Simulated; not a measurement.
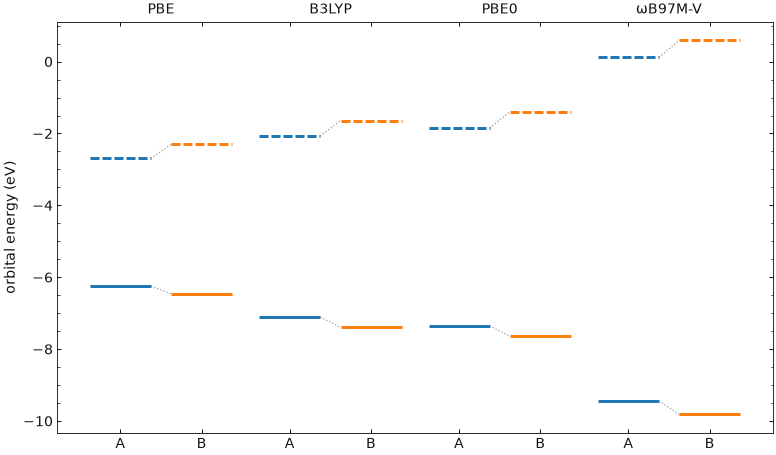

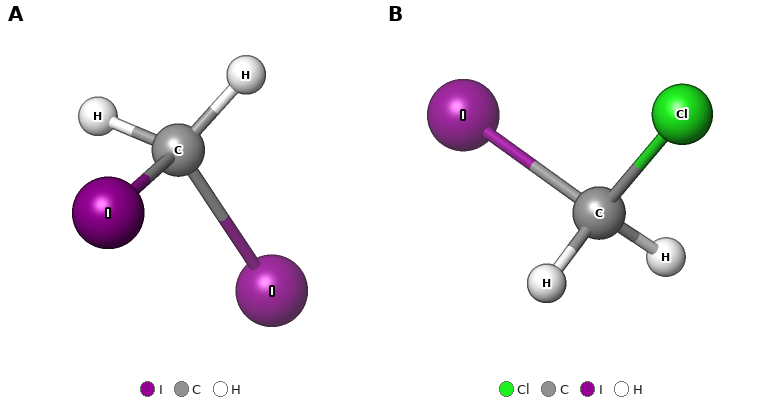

One change: A, CH₂I₂ (SMILES ICI), becomes B, CH₂ClI (SMILES ClCI). I on C is replaced by Cl. HOMO (solid) and LUMO (dashed) computed in def2-TZVPP at PBE0-D4/def2-TZVP geometries, both minima by their frequencies, gas phase. Empty levels above zero depend strongly on the basis.

Q: What does the change do to HOMO and LUMO?

A: PBE: the HOMO falls by 0.21 eV, the LUMO rises by 0.40 eV, and the separation goes from 3.55 to 4.16 eV. B3LYP: the HOMO falls by 0.28 eV, the LUMO rises by 0.43 eV, and the separation goes from 5.04 to 5.75 eV. PBE0: the HOMO falls by 0.28 eV, the LUMO rises by 0.45 eV, and the separation goes from 5.51 to 6.24 eV. ωB97M-V: the HOMO falls by 0.38 eV, the LUMO rises by 0.48 eV, and the separation goes from 9.56 to 10.41 eV.

Q: Do the functionals agree on the effect?

A: They agree on the direction for both levels; the HOMO shift lies between −0.38 and −0.21 eV and the LUMO shift between 0.40 and 0.48 eV, while the separations themselves differ by up to 6.2 eV between functionals.

Known limits of this run: core potentials past krypton; spin-orbit coupling is left out, and with I it can shift these values.
